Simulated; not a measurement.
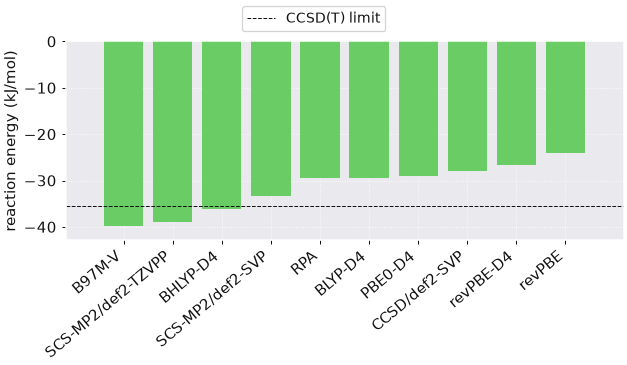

Electronic reaction energy of AlSi₂NH₈O ([NH2][Al]([SiH3])[SiH2]O) + AsH₃ ([AsH3]) → SiAsH₅O (O[SiH2][AsH2]) + AlSiNH₆ ([NH2][AlH][SiH3]) (SMILES in brackets) at several levels (functionals in def2-TZVPP unless a basis is named), isolated molecules at PBE0-D4 triple-zeta geometries, minima by their frequencies, no zero-point or thermal terms. The line is frozen-core CCSD(T) at the basis limit (MP2 extrapolated from triple and quadruple zeta, plus CCSD(T) less MP2 in a smaller set). RPA holds a correlation term that converges slowly with the basis, so part of the distance to the limit is basis error. No dispersion term is added to revPBE. The distance of SCS-MP2/def2-TZVPP, SCS-MP2/def2-SVP and CCSD/def2-SVP to the limit includes basis error.

Which level comes closest to the line (CCSD(T) limit), and which misses most?

Closest BHLYP-D4 (−36.2 kJ/mol), against −35.5 kJ/mol; farthest revPBE (−24.0 kJ/mol).

What range do the values span, the line included?

From −39.7 kJ/mol (B97M-V) to −24.0 kJ/mol (revPBE).

Known limits of this run: no scalar relativity up to krypton; outer-core shells are correlated without core-valence functions, which makes the correlated values less sure; one conformer of each flexible molecule.
